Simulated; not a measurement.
# A look at Na₂Ca₃Mg₇TiAl₈FeSi₃₂O₉₀ glass

A Na₂Ca₃Mg₇TiAl₈FeSi₃₂O₉₀ glass at 2.71 g/cm³. 144 atoms were held at 3000 K as a melt, then quenched to 300 K at 50 K/ps, with Guillot and Sator's pair potential (2007) with the boron terms of Wang and co-workers (2018). After that the atoms were relaxed with revPBE in the fixed cell. At this density revPBE finds a pressure of 4.1 GPa: the cell would rather grow. The frame is the periodic cell; solids at its faces reach over the edge.

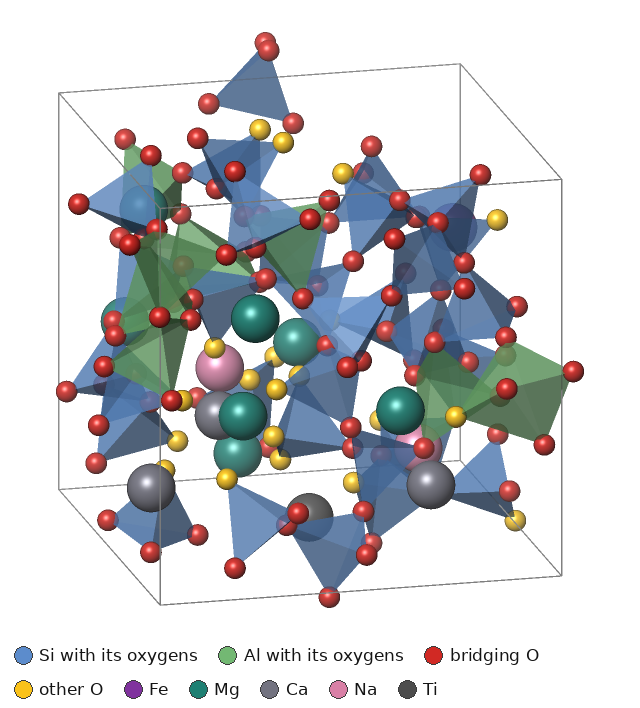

Each solid has a Si or Al atom inside and that atom's oxygens at its corners. 69 of the 90 oxygens (red) bridge: they belong to two or more such atoms. The other 21 (yellow) don't. Of the 74 pairs of neighbouring polyhedra, 73 share a corner and 1 an edge. Real glass of this kind has fewer aluminium atoms without exactly four oxygens; some of these come from the fast quench.

Values given without a source come from calculations.

The run (relaxation of atoms, revPBE, spin-polarised, Na2Ca3Mg7TiAl8FeSi32O90, 144 atoms, k-mesh 1×1×1, cutoff 420 eV) took 15 min on 4 threads of Arm Neoverse V1, shared host.
